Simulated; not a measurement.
## VS$_{3}$: single-point calculation

The run: single-point calculation of VS$_{3}$ (4 atoms in the cell). Method and program: DFT PBE, scalar-relativistic, plane waves, PAW, spin-polarised.

The structure was built on a prototype by a generator; it need not be a known phase. It belongs to a series of runs on one base structure; here: TiAl3 (D0_22) type (I4/mmm, No. 139). Figures and captions count atoms from 1; the log counts them from 0 in places.

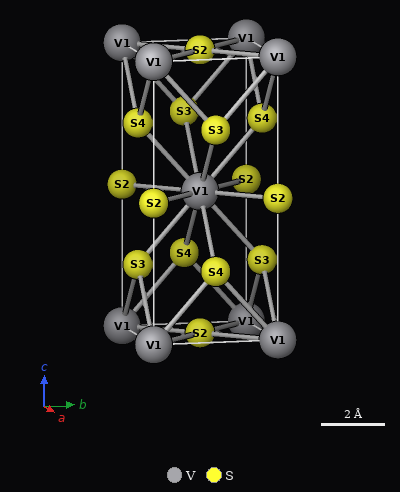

*The structure (ball-and-stick view of the cell 2 times as large as that of the calculation, set on its symmetry axes, seen slightly off an axis; atoms are numbered from 1 in the order of the input).*

Input
```yaml
crystal:
  lattice:
    - [-2.0444668721, 2.0444668721, 4.5668610649]
    - [2.0444668721, -2.0444668721, 4.5668610649]
    - [2.0444668721, 2.0444668721, -4.5668610649]
  atoms:
    - { symbol: V, position: [0.0, 0.0, 0.0], spin: 2.0 }
    - { symbol: S, position: [0.5, 0.5, 0.0] }
    - { symbol: S, position: [0.25, 0.75, 0.5] }
    - { symbol: S, position: [0.75, 0.25, 0.5] }
basis:
  ecutwfc: 420
kpoints:
  mp_grid: { grid: [6, 6, 6] }
hamiltonian:
  xc: pbe
scf:
  occupations: { method: gaussian, width: 0.1 }
  lower_state_search: "off"
output:
  forces: true
  stress: true
  eigenvalues: true
  populations: true
magnetization:
  spin_polarized: true
```

Command:
```bash
dft run input.yaml --threads 1 --pin off --max-ram 2560MiB --backend cpu --events-out ev --progress --plain --runs-dir out
```

What the program printed
```
Engine: dft, aarch64-unknown-linux-gnu
Pseudopotentials: kind: paw
Pseudopotential: V, paw, valence charge 13, recommended cutoff 420 eV (normal), V.paw
Pseudopotential: S, paw, valence charge 6, recommended cutoff 420 eV (normal), S.paw
Functional definition: PBE
  parameter kappa = 0.804
  parameter beta = 0.06672455060314922
  exchange = pbe_x(kappa = kappa, mu = beta*pi^2/3)
  correlation = pbe_c(beta = beta)
Crystal: 4 atoms, lattice volume = 76.355 Å³
Basis set: ecut = 420 eV, 1459 PW (Γ), exchange–correlation on 80×80×80 points (8 copies of the dense FFT grid, shifted against one another)
Bands: 21, of which v1, the nominal top of the filled ones, is band 16 counted from 1 (15 counted from 0)
Symmetry: 16 space group operations
Space group: I4/mmm (ITA 139), of the structure as read, at distance tolerance 4.2e-5 Å
Magnetic group: BNS 139.531 (UNI 1191), of the structure as read, at distance tolerance 4.2e-5 Å
k-points: 30 of 216
Non-local potential: V, projectors of the file, l = 0: 3, l = 1: 2, l = 2: 3, l = 3: 1
Non-local potential: S, projectors of the file, l = 0: 2, l = 1: 2, l = 2: 2
PAW form: soft (Blöchl's): semilocal exchange-correlation on the pseudo side does not see the compensation charge
PAW one-centre angular grid: V, 590 points (default); XC on 64 Gauss nodes
PAW one-centre angular grid: S, 110 points (default); XC on 64 Gauss nodes
Initial density: superposition of atomic densities (chi_scale 0.1, normalization cell, long waves kept (reshape's long-wave potential 0.00 eV rms))
Starting moments: Σ|m| = 2 μB on 1 of 4 sites
Initial wavefunctions: pseudopotential atomic-orbital guess
Functional: x = pbe(κ = 0.804, μ = 0.2195149727645171), c = pbe(β = 0.06672455060314922)
SCF iter   1: F=—  HF=-5617.512394 eV  |F-HF|=—  |Δ(HF+E_count)|=         —  Δρ=1.08e-1 (↑1.08e-1 ↓3.65e-2)  dr2=2.70e1  dr2_m=1.07e0  M=2.928 μB ∫|m|=3.449 μB  β_m=1.00  ethr=3.10e-3  ⟨swp⟩=4.6  Hψ=5141  notcnv=0
preconditioner: auto → Kerker (q_TF=auto, 2.348 Å⁻¹)  [metal: Δε(μ)=0.020 eV  Ē_g=5.874 eV  σ=0.100 eV  W_gap=0.11  n_scr=14 (ndim 8)  ℏωp=20.4 eV  f_vac=0.000  D(μ)=4.13/eV (n_scr^D=36)]
spin=Collinear: Kerker preconditioning applied to the charge; magnetization (m = ρ↑ − ρ↓) channel mixes plain (no charge-response kernel on spin).
SCF iter   2: F=—  HF=-5617.522496 eV  |F-HF|=—  |Δ(HF+E_count)|=   1.01e-2  Δρ=1.49e-1 (↑1.49e-1 ↓2.57e-2)  dr2=2.87e1  dr2_m=3.70e0  M=0.518 μB ∫|m|=1.289 μB  β_m=0.30  ethr=3.10e-3  ⟨swp⟩=3.0  Hψ=3160  notcnv=0  defer=47
SCF iter   3: F=—  HF=-5616.049183 eV  |F-HF|=—  |Δ(HF+E_count)|=    1.47e0  Δρ=1.27e-2 (↑1.27e-2 ↓7.64e-3)  dr2=4.02e-1  dr2_m=2.55e-2  M=2.078 μB ∫|m|=2.973 μB  β_m=1.00  ethr=3.10e-3  ⟨swp⟩=2.9  Hψ=3016  notcnv=0  defer=47
SCF iter   4: F=—  HF=-5616.069522 eV  |F-HF|=—  |Δ(HF+E_count)|=   2.03e-2  Δρ=9.16e-3 (↑9.16e-3 ↓3.26e-3)  dr2=1.33e-1  dr2_m=1.30e-2  M=2.048 μB ∫|m|=3.201 μB  β_m=1.00  ethr=1.30e-3  ⟨swp⟩=2.9  Hψ=2528  notcnv=0  defer=42
SCF iter   5: F=—  HF=-5616.090523 eV  |F-HF|=—  |Δ(HF+E_count)|=   2.10e-2  Δρ=3.08e-3 (↑3.08e-3 ↓2.35e-3)  dr2=2.39e-2  dr2_m=1.12e-3  M=1.973 μB ∫|m|=3.242 μB  β_m=0.30  ethr=4.30e-4  ⟨swp⟩=2.1  Hψ=1735  notcnv=0  defer=47
SCF iter   6: F=—  HF=-5616.117327 eV  |F-HF|=—  |Δ(HF+E_count)|=   2.68e-2  Δρ=9.20e-3 (↑9.20e-3 ↓2.74e-3)  dr2=1.41e-1  dr2_m=1.44e-2  M=1.850 μB ∫|m|=3.125 μB  β_m=0.30  ethr=7.72e-5  ⟨swp⟩=2.0  Hψ=2161  notcnv=0  defer=47
Mixer restart at iter 6: flushing history
spin-set hold released at iteration 6 (site moments contracting): the magnetisation degrees of freedom join the quasi-Newton model from the next iteration; the mixer history was flushed
SCF iter   7: F=—  HF=-5616.131517 eV  |F-HF|=—  |Δ(HF+E_count)|=   1.42e-2  Δρ=1.18e-2 (↑1.18e-2 ↓2.05e-3)  dr2=1.99e-1  dr2_m=1.92e-2  M=2.069 μB ∫|m|=3.360 μB  β_m=0.18  ethr=7.72e-5  ⟨swp⟩=2.4  Hψ=2217  notcnv=0  defer=47
SCF iter   8: F=—  HF=-5616.122594 eV  |F-HF|=—  |Δ(HF+E_count)|=   8.92e-3  Δρ=2.58e-3 (↑2.58e-3 ↓1.17e-3)  dr2=7.14e-3  dr2_m=1.04e-3  M=1.965 μB ∫|m|=3.265 μB  β_m=0.22  ethr=7.72e-5  ⟨swp⟩=2.0  Hψ=1789  notcnv=0  defer=47
SCF iter   9: F=—  HF=-5616.128689 eV  |F-HF|=—  |Δ(HF+E_count)|=   6.09e-3  Δρ=1.00e-3 (↑1.00e-3 ↓8.34e-4)  dr2=7.13e-4  dr2_m=3.04e-4  M=1.942 μB ∫|m|=3.265 μB  β_m=0.54  ethr=2.30e-5  ⟨swp⟩=1.3  Hψ=1246  notcnv=0  defer=47
SCF iter  10: F=—  HF=-5616.133853 eV  |F-HF|=—  |Δ(HF+E_count)|=   5.16e-3  Δρ=2.75e-4 (↑2.75e-4 ↓1.26e-4)  dr2=3.97e-5  dr2_m=2.27e-5  M=1.929 μB ∫|m|=3.306 μB  β_m=0.72  ethr=2.30e-6  ⟨swp⟩=2.0  Hψ=2282  notcnv=0  defer=47
SCF iter  11: F=—  HF=-5616.133875 eV  |F-HF|=—  |Δ(HF+E_count)|=   2.16e-5  Δρ=2.48e-4 (↑2.48e-4 ↓6.95e-5)  dr2=8.55e-5  dr2_m=9.86e-6  M=1.924 μB ∫|m|=3.305 μB  β_m=0.72  ethr=1.28e-7  ⟨swp⟩=2.6  Hψ=2069  notcnv=0  defer=46
SCF iter  12: F=—  HF=-5616.133873 eV  |F-HF|=—  |Δ(HF+E_count)|=   1.40e-6  Δρ=6.43e-5 (↑6.43e-5 ↓1.70e-5)  dr2=4.37e-6  dr2_m=8.86e-7  M=1.925 μB ∫|m|=3.307 μB  β_m=0.86  ethr=1.28e-7  ⟨swp⟩=1.2  Hψ=1237  notcnv=0  defer=46
SCF iter  13: F=—  HF=-5616.133873 eV  |F-HF|=—  |Δ(HF+E_count)|=   4.74e-9  Δρ=1.31e-5 (↑1.31e-5 ↓5.62e-6)  dr2=4.19e-7  dr2_m=1.82e-8  M=1.925 μB ∫|m|=3.308 μB  β_m=0.80  ethr=1.41e-8  ⟨swp⟩=1.2  Hψ=1229  notcnv=0  defer=46
SCF iter  14: F=—  HF=-5616.133873 eV  |F-HF|=—  |Δ(HF+E_count)|=   5.75e-9  Δρ=1.12e-5 (↑1.12e-5 ↓2.72e-6)  dr2=2.17e-7  dr2_m=1.61e-8  M=1.925 μB ∫|m|=3.308 μB  β_m=0.90  ethr=3.23e-10  ⟨swp⟩=6.3  Hψ=4106  notcnv=0
SCF iter  15: F=-5616.133873 eV  HF=-5616.133873 eV  |F-HF|=1.17e-9  |Δ(HF+E_count)|=   6.98e-9  Δρ=1.22e-6 (↑1.22e-6 ↓3.47e-7)  dr2=1.73e-9  dr2_m=2.69e-10  M=1.925 μB ∫|m|=3.308 μB  ethr=3.23e-10  ⟨swp⟩=2.0  Hψ=3646  notcnv=0
SCF 1 converged in 15 iterations: F = -5616.133873 eV  dr2 = 1.73e-9
  greatest PAW one-centre occupation: 0.999 electrons in one spin orbital (limit 2), on the V atom at site 0 (counted from 0), in its partial waves of l = 0
```

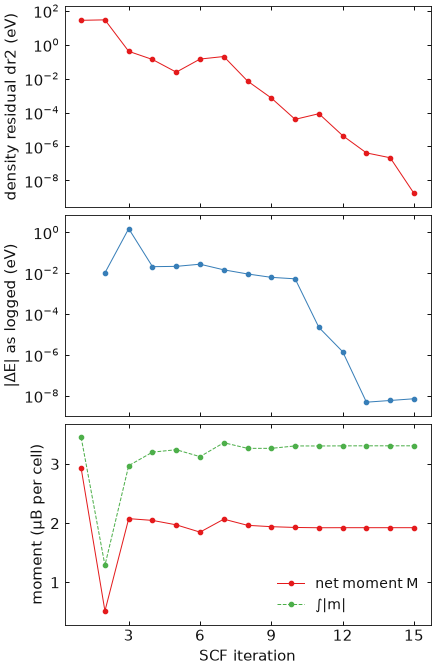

*Convergence of the self-consistent field: density residual dr2, size of the energy change and magnetic moment against the SCF iteration.*

The residual falls unevenly and jumps up by a factor of two or more 2 times on the way down. The net moment goes from 2.9 to 1.9 μB per cell, with excursions between 0.5 and 2.9 on the way.

```
SCF converged after 15 iterations
Magnetization: 1.9251 μB (16.4625 up, 14.5375 down)
Absolute magnetization: 3.3069 μB (∫|ρ↑−ρ↓|, with the PAW one-centre terms)
Spin contamination: 0.4383 ħ² per cell (⟨S²⟩ above its minimum at these occupations)
Per-site moments (μB) at R_I (Å): [(2.364391149330374, 1.192666521067857), (-0.17735909894643037, 1.192666521067857), (-0.2237844756597865, 1.192666521067857), (-0.22378447565978649, 1.192666521067857)]
Free energy (F): -5616.133873 eV
Harris-Foulkes:  -5616.133873 eV  (|F-HF|=1.17e-9)
Internal energy: -5616.116242 eV  (E = F + TS)
E sigma→0 (E₀):  -5616.125058 eV
Entropy (-TS):   -0.017631 eV (-4.408 meV/atom)
Fermi energy:    7.910683 eV
--- Per-component energies (eV) ---
  E_band       = -231.086960
  E_kinetic    = 637.156667
  E_local      = -1640.687146  (includes V_loc(G=0)·N_el)
  E_nonlocal   = 46.938378
  E_hartree    = 678.651639
  E_xc         = -412.954994
  E_vxc        = -415.948689  (∫ρ·V_xc dr)
  E_paw        = -2915.547845  (= ΣΔE_a)
  E_vpaw       = -215.851394  (= ΣTr[D̂ρ^β])
  E_aug_tail   = 0.000277  (compensation charges beyond the density's cutoff)
  E_ewald      = -2009.673217
  E_smearing   = -0.017631  (= −TS)
  E_closure    = -0.000000  (closes the sum)
  Σ components = -5616.133873   (vs F -5616.133873, Δ=0.00e0)
--- Forces (eV/Å), atoms counted from 1 ---
  atom   1  V     -0.00000000     0.00000000     0.00000000
  atom   2  S     -0.00000000     0.00000000     0.00000000
  atom   3  S     -0.00000000    -0.00000000     0.00000000
  atom   4  S      0.00000000    -0.00000000     0.00000000
  max |Σ_I F_I| component: 4.86e-17 eV/Å
--- Stress (GPa, compression-positive) ---
      -14.303524       0.000000       0.000000
        0.000000     -14.303524      -0.000000
        0.000000       0.000000      -9.107595
  P = ⅓ Tr σ = -12.5715 GPa (-125.715 kbar)
--- Band table (eV; the first three rows and the last of 60) ---
  k-point 0 ↑: bands = ["-57.5716", "-31.4170", "-31.3916", "-31.3916", "-6.6912", "-3.3589", "-2.7338", "2.8000", "3.7697", "3.7697", "5.0965", "5.6810", "5.6810", "7.3815", "7.3817", "7.9965", "7.9965", "8.0585", "8.6062", "8.8235", "8.8235"]
  k-point 1 ↑: bands = ["-57.5715", "-31.4169", "-31.3925", "-31.3925", "-6.3438", "-3.3623", "-3.2516", "2.7493", "3.6724", "4.0437", "4.6725", "4.9468", "6.5811", "6.8363", "7.4984", "7.5380", "8.0109", "8.2738", "8.2744", "8.8163", "9.2186"]
  k-point 2 ↑: bands = ["-57.5714", "-31.4166", "-31.3944", "-31.3943", "-5.4177", "-4.0256", "-3.5851", "2.2894", "3.1981", "3.6440", "4.1972", "4.7525", "7.1012", "7.2767", "7.4142", "7.5823", "8.2891", "8.4239", "8.4544", "8.8508", "9.6053"]
  k-point 29 ↓: bands = ["-55.1950", "-29.0829", "-29.0267", "-29.0267", "-6.2328", "-4.8206", "-3.1012", "3.2685", "3.2685", "4.3822", "6.6661", "6.7223", "6.7943", "6.7943", "8.1869", "8.1869", "8.9624", "9.0980", "9.4386", "9.5714", "9.5714"]
--- Löwdin populations: 4 sites ---
  site symbol       q [e]    m [muB]
     0      V     12.1000     2.6526
     1      S      6.3668    -0.2134
     2      S      6.1602    -0.2659
     3      S      6.1602    -0.2659
  spilling = 0.006863 (of n_electrons = 31.000000)
```

File populations.tsv
```
# site	symbol	l	j	q_up	q_dn
# orbitals = lowdin
# n_electrons = 31.000000
# spilling = 0.006863
0	V	0_3S	-	0.999162	0.999295
0	V	0_4S	-	0.261832	0.209583
0	V	1_3P	-	2.999423	2.999487
0	V	2_3D	-	3.115883	0.515301
1	S	0_3S	-	0.967693	0.958927
1	S	1_3P	-	2.108991	2.331186
2	S	0_3S	-	0.983625	0.979135
2	S	1_3P	-	1.963534	2.233951
3	S	0_3S	-	0.983625	0.979135
3	S	1_3P	-	1.963534	2.233951
```

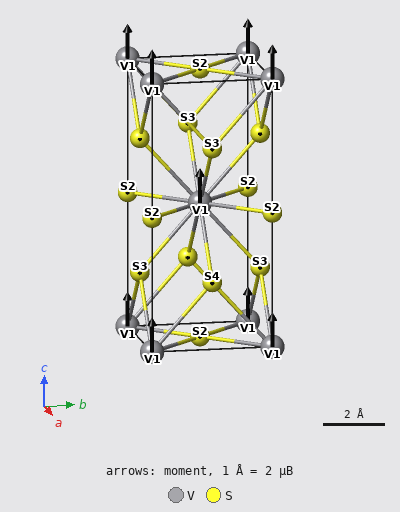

*Magnetic moments of the sites as black arrows (ball-and-stick view of the cell 2 times as large as that of the calculation, set on its symmetry axes, seen slightly off an axis; atoms are numbered from 1 in the order of the input); small moments hardly show. The run is collinear, so the axis drawn is arbitrary.*

Site moments: V1 (2.36 μB); S3, S4 (−0.22 μB); S2 (−0.18 μB). They are counted near the atoms and needn't add up to the moment of the cell.

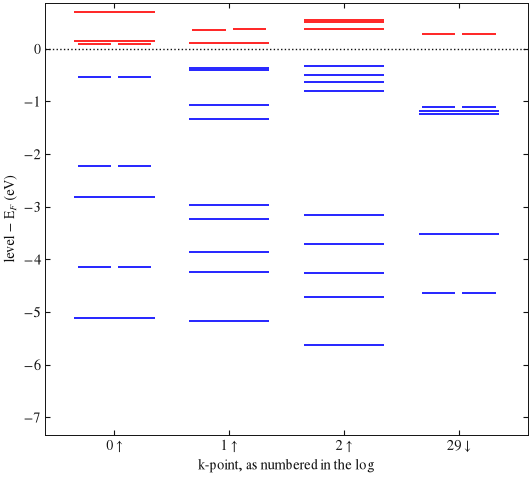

*Kohn–Sham levels near the Fermi level (dotted) at the few k-points that the log prints; levels within 0.02 eV of each other stand side by side.*

The system is metallic on the full mesh.

Results in brief

```tsv
quantity	value
outcome	converged
space group (tolerance 0.01 Å)	I4/mmm (139)
electrons treated	31
free energy	−5616.1339 eV
Fermi energy	7.911 eV
gap on the k-point mesh	none (metallic)
net moment of the cell	1.93 μB
integrated absolute moment	3.31 μB
pressure	−12.57 GPa
largest force (length of the vector)	under 0.001 eV/Å
hardware	1 thread of Arm Neoverse N1, 24 GiB of memory available, shared host
wall time	20 s
peak memory	0.41 GiB
```

Notes

The cell is under a tension of 12.6 GPa at this level, so it is not at its equilibrium volume.
